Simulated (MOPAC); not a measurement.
## Frequency calculation, with input and output: CH6FNOSn (part 1 of 3)

- system: CH6FNOSn
- method: PM3, closed shell (MOPAC 23.2.5)

The geometry was optimised with PM3.

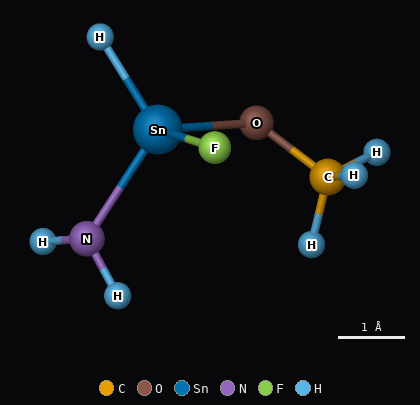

*The structure as given in the input (ball-and-stick view, seen at a tilt). Sticks mark near contacts.*

Bond lengths as drawn: C–H 1.10 Å, C–O 1.38 Å, F–Sn 1.92 Å, H–N 1.00 Å, H–Sn 1.67 Å, N–Sn 2.00 Å and O–Sn 1.97 Å.

The input (calc.mop)
```
PM3 LET FORCE THERMO(100,1000,300) AUX(PRECISION=6) T=10M THREADS=1
CH6FNOSn

C      0.000000 1     0.000000 1     0.000000 1
O      1.379812 1     0.000000 1     0.000000 1
Sn     2.384045 1     1.690440 1     0.000000 1
N      2.257972 1     2.696836 1    -1.728796 1
F      1.350516 1     2.793414 1     1.186656 1
H     -0.295468 1    -1.040319 1     0.176981 1
H     -0.398189 1     0.326940 1    -0.969210 1
H     -0.413601 1     0.634278 1     0.794861 1
H      3.938988 1     1.455696 1     0.566284 1
H      2.841450 1     2.410317 1    -2.483970 1
H      1.350521 1     2.928370 1    -2.069086 1
```

Launched with:
```bash
mopac calc.mop
```

Output
```
MOPAC v23.2.5
PM3 CALCULATION RESULTS

 *  PM3        - The PM3 Hamiltonian to be used
 *  LET        - OVERRIDE SOME SAFETY CHECKS
 *  FORCE      - FORCE CALCULATION SPECIFIED
 *  THREADS=1  - MULTI-THREADING NOT USED
 *  AUX        - OUTPUT AUXILIARY INFORMATION
 *  THERMO     - THERMODYNAMIC QUANTITIES TO BE CALCULATED
PM3 LET FORCE THERMO(100,1000,300) AUX(PRECISION=6) T=10M THREADS=1
 CH6FNOSn

   ATOM   CHEMICAL          X               Y               Z
  NUMBER   SYMBOL      (ANGSTROMS)     (ANGSTROMS)     (ANGSTROMS)

     1       C          0.00000000  *   0.00000000  *   0.00000000  *
     2       O          1.37981200  *   0.00000000  *   0.00000000  *
     3      Sn          2.38404500  *   1.69044000  *   0.00000000  *
     4       N          2.25797200  *   2.69683600  *  -1.72879600  *
     5       F          1.35051600  *   2.79341400  *   1.18665600  *
     6       H         -0.29546800  *  -1.04031900  *   0.17698100  *
     7       H         -0.39818900  *   0.32694000  *  -0.96921000  *
     8       H         -0.41360100  *   0.63427800  *   0.79486100  *
     9       H          3.93898800  *   1.45569600  *   0.56628400  *
    10       H          2.84145000  *   2.41031700  *  -2.48397000  *
    11       H          1.35052100  *   2.92837000  *  -2.06908600  *

          CARTESIAN COORDINATES

    NO.       ATOM           X           Y           Z

     1         C          0.0000      0.0000      0.0000
     2         O          1.3798      0.0000      0.0000
     3        Sn          2.3840      1.6904      0.0000
     4         N          2.2580      2.6968     -1.7288
     5         F          1.3505      2.7934      1.1867
     6         H         -0.2955     -1.0403      0.1770
     7         H         -0.3982      0.3269     -0.9692
     8         H         -0.4136      0.6343      0.7949
     9         H          3.9390      1.4557      0.5663
    10         H          2.8415      2.4103     -2.4840
    11         H          1.3505      2.9284     -2.0691

           Empirical Formula: C H6 N O Sn F  =    11 atoms

      MOLECULAR POINT GROUP   :   C1

      RHF CALCULATION, NO. OF DOUBLY OCCUPIED LEVELS = 16

          HEAT OF FORMATION =     -87.357487 KCALS/MOLE

          CARTESIAN COORDINATE DERIVATIVES

   NUMBER  ATOM         X            Y            Z

     1       C     -0.011965     0.011197     0.039366
     2       O     -0.016475    -0.038948    -0.073862
     3      Sn      0.052008     0.028186     0.038477
     4       N      0.008429    -0.009277    -0.020403
     5       F     -0.025527     0.005110     0.002720
     6       H      0.008670     0.005121    -0.001622
     7       H      0.009396    -0.008840     0.005992
     8       H     -0.012279     0.008275     0.001528
     9       H      0.003068    -0.002277     0.009678
    10       H     -0.020133     0.003333    -0.000714
    11       H      0.004808    -0.001879    -0.001159

 DIPOLE           X         Y         Z       TOTAL
 POINT-CHG.     1.511     0.072    -1.221     1.944
 HYBRID        -0.789    -0.526    -0.695     1.175
 SUM            0.722    -0.454    -1.916     2.097

          GRADIENT NORM =   0.12799

          MOLECULAR WEIGHT =  185.75

          ROTATIONAL CONSTANTS IN CM(-1)

          A =    0.12625780   B =    0.07393945   C =    0.06417898

           PRINCIPAL MOMENTS OF INERTIA IN UNITS OF 10**(-40)*GRAM-CM**2

          A =      221.7111   B =      378.5902   C =      436.1669

          ORIENTATION OF MOLECULE IN FORCE CALCULATION

    NO.       ATOM         X         Y         Z

     1          C      -1.9887   -1.6056    0.0306
     2          O      -0.6089   -1.6056    0.0306
     3         Sn       0.3954    0.0848    0.0306
     4          N       0.2693    1.0912   -1.6982
     5          F      -0.6382    1.1878    1.2173
     6          H      -2.2841   -2.6460    0.2076
     7          H      -2.3869   -1.2787   -0.9386
     8          H      -2.4023   -0.9714    0.8255
     9          H       1.9503   -0.1499    0.5969
    10          H       0.8528    0.8047   -2.4534
    11          H      -0.6382    1.3227   -2.0385

    FIRST DERIVATIVES WILL BE USED IN THE CALCULATION OF SECOND DERIVATIVES

          ESTIMATED TIME TO COMPLETE CALCULATION =        0.52 SECONDS

    FOR POINT-GROUP C1   THERE ARE   1 UNIQUE SYMMETRY FUNCTIONS.

 STEP:   1 TIME =     0.01 SECS, INTEGRAL =      0.01 TIME LEFT:    599.99
 STEP:   2 TIME =     0.01 SECS, INTEGRAL =      0.02 TIME LEFT:    599.98
 STEP:   3 TIME =     0.00 SECS, INTEGRAL =      0.02 TIME LEFT:    599.98
 STEP:   4 TIME =     0.01 SECS, INTEGRAL =      0.02 TIME LEFT:    599.98
 STEP:   5 TIME =     0.01 SECS, INTEGRAL =      0.03 TIME LEFT:    599.97
 STEP:   6 TIME =     0.01 SECS, INTEGRAL =      0.04 TIME LEFT:    599.96
 STEP:   7 TIME =     0.00 SECS, INTEGRAL =      0.04 TIME LEFT:    599.96
 STEP:   8 TIME =     0.01 SECS, INTEGRAL =      0.05 TIME LEFT:    599.95
 STEP:   9 TIME =     0.01 SECS, INTEGRAL =      0.05 TIME LEFT:    599.95
 STEP:  10 TIME =     0.01 SECS, INTEGRAL =      0.06 TIME LEFT:    599.94
 STEP:  11 TIME =     0.01 SECS, INTEGRAL =      0.07 TIME LEFT:    599.93
 STEP:  12 TIME =     0.01 SECS, INTEGRAL =      0.08 TIME LEFT:    599.92
 STEP:  13 TIME =     0.00 SECS, INTEGRAL =      0.08 TIME LEFT:    599.92
 STEP:  14 TIME =     0.01 SECS, INTEGRAL =      0.09 TIME LEFT:    599.91
 STEP:  15 TIME =     0.01 SECS, INTEGRAL =      0.09 TIME LEFT:    599.91
 STEP:  16 TIME =     0.00 SECS, INTEGRAL =      0.09 TIME LEFT:    599.91
 STEP:  17 TIME =     0.01 SECS, INTEGRAL =      0.10 TIME LEFT:    599.90
 STEP:  18 TIME =     0.01 SECS, INTEGRAL =      0.11 TIME LEFT:    599.89
 STEP:  19 TIME =     0.00 SECS, INTEGRAL =      0.11 TIME LEFT:    599.89
 STEP:  20 TIME =     0.01 SECS, INTEGRAL =      0.12 TIME LEFT:    599.88
 STEP:  21 TIME =     0.01 SECS, INTEGRAL =      0.12 TIME LEFT:    599.88
 STEP:  22 TIME =     0.00 SECS, INTEGRAL =      0.12 TIME LEFT:    599.88
 STEP:  23 TIME =     0.01 SECS, INTEGRAL =      0.13 TIME LEFT:    599.87
 STEP:  24 TIME =     0.01 SECS, INTEGRAL =      0.14 TIME LEFT:    599.86
 STEP:  25 TIME =     0.01 SECS, INTEGRAL =      0.15 TIME LEFT:    599.85
 STEP:  26 TIME =     0.00 SECS, INTEGRAL =      0.15 TIME LEFT:    599.85
 STEP:  27 TIME =     0.01 SECS, INTEGRAL =      0.16 TIME LEFT:    599.84
 STEP:  28 TIME =     0.01 SECS, INTEGRAL =      0.16 TIME LEFT:    599.84
 STEP:  29 TIME =     0.01 SECS, INTEGRAL =      0.17 TIME LEFT:    599.83
 STEP:  30 TIME =     0.00 SECS, INTEGRAL =      0.17 TIME LEFT:    599.83
 STEP:  31 TIME =     0.01 SECS, INTEGRAL =      0.18 TIME LEFT:    599.82
 STEP:  32 TIME =     0.01 SECS, INTEGRAL =      0.19 TIME LEFT:    599.81
 STEP:  33 TIME =     0.00 SECS, INTEGRAL =      0.19 TIME LEFT:    599.81

(To convert to Hartree/Bohr^2, multiply by (10^(-21) x N x a0^2)/(4.184 x 627.51) =  0.0642)

           FORCE MATRIX IN MILLIDYNES/ANGSTROM

                  C  1       O  2      Sn  3       N  4       F  5       H  6
 ------------------------------------------------------------------------------
     C    1  14.881122
     O    2   6.156102   9.081252
    Sn    3   0.635852   3.949943  10.495886
     N    4   0.059832   0.197337   3.033632  11.881185
     F    5   0.047292   0.103244   5.403576   0.148681   5.571133
     H    6   4.726651   0.532987   0.050380   0.020758   0.011212   5.405802
     H    7   4.629939   0.471772   0.037466   0.002837   0.005900   0.523835
     H    8   4.652255   0.458230   0.043379   0.003624   0.006250   0.515622
     H    9   0.056008   0.138547   2.888645   0.137061   0.126752   0.015156
     H   10   0.011203   0.053852   0.375804   6.273949   0.049349   0.001413
     H   11   0.011199   0.044621   0.395195   6.273665   0.018069   0.001249

                  H  7       H  8       H  9       H 10       H 11
 ------------------------------------------------------------------
     H    7   5.229281
     H    8   0.511717   5.225917
     H    9   0.003191   0.003983   2.956718
     H   10   0.001711   0.001344   0.018138   6.885890
     H   11   0.003737   0.001466   0.047686   0.899397   6.883200

          HEAT OF FORMATION =     -87.357487 KCALS/MOLE

          ZERO POINT ENERGY      47.210 KCAL/MOL

           NORMAL COORDINATE ANALYSIS (Total motion = 1 Angstrom)

   Root No.       1         2         3         4         5         6         7         8

                 1 A       2 A       3 A       4 A       5 A       6 A       7 A       8 A

                  50.4      76.0     115.9     133.7     147.3     159.5     254.9     532.3

           1   -0.0030   -0.0039    0.0076   -0.0001   -0.0021   -0.0023    0.0736   -0.0081
           2   -0.0039   -0.0132   -0.0659   -0.0115   -0.0366   -0.0232    0.0925   -0.0039
           3    0.0967    0.0193   -0.0075    0.0083   -0.0053   -0.0065    0.0024    0.0018
           4   -0.0029   -0.0040    0.0062   -0.0003   -0.0030   -0.0023    0.0776   -0.0065
           5    0.0004    0.0008   -0.0102   -0.0130    0.0003   -0.0086   -0.0712   -0.0239
           6   -0.0642   -0.0019   -0.0217    0.1067    0.0222   -0.0734   -0.0104    0.0064
           7   -0.0018   -0.0019   -0.0147   -0.0008   -0.0124    0.0065   -0.0248    0.0033
           8   -0.0000   -0.0012    0.0012   -0.0130    0.0046   -0.0146   -0.0088   -0.0006
           9   -0.0026   -0.0042    0.0023   -0.0138   -0.0063    0.0149   -0.0006   -0.0026
          10    0.0591    0.0244    0.0439    0.0223    0.0320   -0.0809    0.0150    0.0025
          11    0.0211    0.0294    0.0029    0.0987   -0.0009    0.0277    0.0084    0.0511
          12    0.0053    0.0123   -0.0034    0.0514   -0.0101    0.0489    0.0024   -0.0365
          13   -0.0357   -0.0024    0.0518   -0.0137    0.0415    0.0251    0.0184    0.0079
          14   -0.0148   -0.0075    0.0542    0.0129    0.0053    0.0945    0.0233    0.0017
          15   -0.0182    0.0013    0.0104   -0.0484    0.0391   -0.0700    0.0089    0.0121
          16    0.0217    0.0068    0.0518   -0.0098    0.0248    0.0169   -0.0663   -0.0280
          17   -0.0213    0.0291   -0.0836   -0.0295   -0.0497   -0.0207    0.1383    0.0015
          18    0.0356    0.2874   -0.0372   -0.1136   -0.0369    0.0410    0.0304    0.0007
          19   -0.1169   -0.0091   -0.0174    0.0588    0.0059   -0.0476    0.1108   -0.0013
          20    0.0839   -0.2658   -0.0512    0.0843   -0.0233   -0.0591    0.1223    0.0034
          21    0.1733   -0.0632    0.0078    0.0162   -0.0041    0.0003   -0.0035    0.0011
          22    0.0873   -0.0099   -0.0074   -0.0471   -0.0322    0.0259    0.1585   -0.0008
          23   -0.0782    0.1844   -0.1073   -0.0895   -0.0676   -0.0014    0.1654    0.0029
          24    0.2029   -0.1410    0.0172    0.0455    0.0033   -0.0093   -0.0093    0.0004
          25   -0.0168   -0.0055   -0.0186   -0.0003   -0.0080   -0.0007   -0.0078   -0.1710
          26   -0.0055   -0.0161   -0.0543   -0.0210   -0.0047   -0.0169    0.0647    0.0111
          27    0.0369   -0.0001   -0.0081   -0.0171   -0.0184    0.0309   -0.0082    0.4944
          28    0.0942    0.0257   -0.1117    0.0165    0.2698    0.0629    0.0379   -0.0872
          29    0.0355    0.0349   -0.1685    0.1542    0.1825    0.2429    0.0025   -0.0930
          30    0.0270    0.0112   -0.0591    0.0266    0.1041    0.0796    0.0221   -0.0523
          31    0.0709    0.0316    0.0620    0.0299    0.0418   -0.1104    0.0276   -0.0782
          32    0.0140    0.0532    0.2101    0.1587   -0.2345   -0.1787    0.0115   -0.1696
          33   -0.0310    0.0095    0.0890    0.0721   -0.1931   -0.0135   -0.0277    0.0190

   Root No.       9        10        11        12        13        14        15        16

                 9 A      10 A      11 A      12 A      13 A      14 A      15 A      16 A

                 557.6     579.6     651.9     718.0     759.0     810.1    1026.9    1053.8

           1   -0.0297   -0.0144    0.0630   -0.0027    0.0063    0.0006   -0.0003   -0.0086
           2   -0.0094   -0.0063    0.0280   -0.0014    0.0038   -0.0001   -0.0044    0.0669
           3   -0.0021   -0.0004    0.0005    0.0002   -0.0006    0.0002    0.0683    0.0032
           4   -0.0212   -0.0098    0.0361   -0.0015    0.0029    0.0004   -0.0008    0.0058
           5   -0.0205   -0.0397    0.1558   -0.0034    0.0159   -0.0014    0.0020   -0.0447
           6   -0.0054   -0.0004   -0.0001    0.0004   -0.0004   -0.0002   -0.0329   -0.0017
           7    0.0031    0.0044   -0.0143   -0.0031    0.0320   -0.0049    0.0001    0.0002
           8   -0.0055   -0.0002   -0.0262    0.0083   -0.0364    0.0021   -0.0000    0.0018
           9    0.0030    0.0129    0.0055   -0.0119   -0.0449    0.0015   -0.0001   -0.0001
          10    0.0080    0.0058    0.0050    0.0227    0.0182    0.0538   -0.0004   -0.0001
          11    0.0222    0.0821    0.0466   -0.0039   -0.0110   -0.0148   -0.0002   -0.0021
          12   -0.0170   -0.0714   -0.0313    0.1114    0.0410   -0.0097   -0.0005    0.0013
          13    0.0083   -0.0114    0.0062    0.0119   -0.2211    0.0033    0.0001    0.0007
          14    0.0065    0.0039   -0.0061   -0.0116    0.2343   -0.0043    0.0003   -0.0003
          15    0.0047   -0.0046   -0.0078   -0.0169    0.2507   -0.0013    0.0001   -0.0006
          16   -0.0189   -0.0512    0.2432   -0.0111    0.0476   -0.0024   -0.0906    0.3828
          17   -0.0131    0.0042   -0.0233    0.0009   -0.0084    0.0008   -0.0041   -0.0516
          18   -0.0012    0.0005   -0.0010   -0.0013   -0.0027    0.0001   -0.0900   -0.0081
          19   -0.0350   -0.0040    0.0330    0.0022    0.0052    0.0046    0.4160   -0.1301
          20   -0.0141    0.0053   -0.0310    0.0009   -0.0084    0.0012    0.0269   -0.0954
          21   -0.0012   -0.0011   -0.0055   -0.0015   -0.0036   -0.0010   -0.0884   -0.0035
          22   -0.0335    0.0017   -0.0199   -0.0039   -0.0038    0.0006   -0.3201   -0.2829
          23   -0.0132    0.0078   -0.0325    0.0016   -0.0069    0.0015   -0.0085   -0.0989
          24   -0.0016   -0.0032    0.0038   -0.0028    0.0012   -0.0011   -0.0907   -0.0025
          25    0.1286    0.0985    0.0053    0.0242    0.0573    0.0348   -0.0011    0.0006
          26    0.6970   -0.1431    0.0778    0.0458   -0.0314    0.0235    0.0008   -0.0230
          27   -0.0467   -0.2926   -0.0095   -0.0649   -0.1061   -0.0926    0.0023    0.0011
          28   -0.0070   -0.0530   -0.0531   -0.0752   -0.0387   -0.1404    0.0014    0.0032
          29   -0.0316   -0.1813   -0.1203   -0.3571   -0.0720    0.2597    0.0019    0.0028
          30   -0.0093   -0.0219   -0.0171    0.1589    0.0177   -0.2543    0.0002    0.0028
          31    0.0175   -0.0480   -0.0362   -0.0541   -0.0398   -0.1396    0.0015   -0.0002
          32    0.0336   -0.1751   -0.1209   -0.3273   -0.1490   -0.2261    0.0052    0.0021
          33   -0.0331   -0.1071   -0.0431    0.0782    0.0945    0.3374   -0.0020    0.0061

   Root No.      17        18        19        20        21        22        23        24

                17 A      18 A      19 A      20 A      21 A      22 A      23 A      24 A

                1206.8    1353.4    1362.8    1409.0    1641.2    2236.2    3027.0    3049.3
```

Run time: the MOPAC run behind this (11 atoms in its input) took 0.23 s (wall time) on one thread of Arm Neoverse N1. The host was shared with other jobs.
